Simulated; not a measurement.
# Work function of Pt(110)-(1x2) missing row

A slab of Pt(110)-(1x2) missing row between vacuum on both sides (PBE-D3(BJ), 8 × 22 k-points in the plane). The curve is the electrostatic potential energy of an electron, averaged over planes parallel to the surface; zero is the Fermi level.

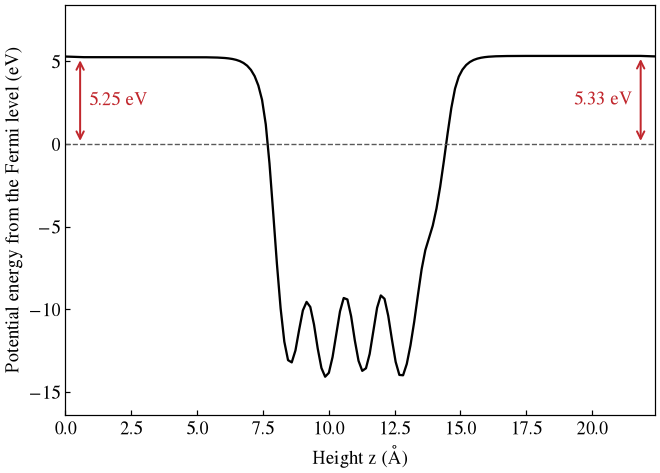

Away from the slab the potential is flat, and its height above the Fermi level is the work function: 5.33 eV on the upper face and 5.25 eV on the lower one. The difference of 0.08 eV is the step that the slab's dipole makes between its two sides. Rows are missing on the upper face alone. Near the atoms the curve depends on how their cores are smoothed; only its flat parts count here. With so few layers the work function can still change by about a tenth of an eV as the slab grows.

Values given without a source come from calculations.

Run time: 85 s on 4 threads of Intel Xeon Platinum 8488C (Sapphire Rapids), shared host (SCF and DOS, PBE-D3(BJ), Pt, 9 atoms, k-mesh 8×22×1, cutoff 420 eV).
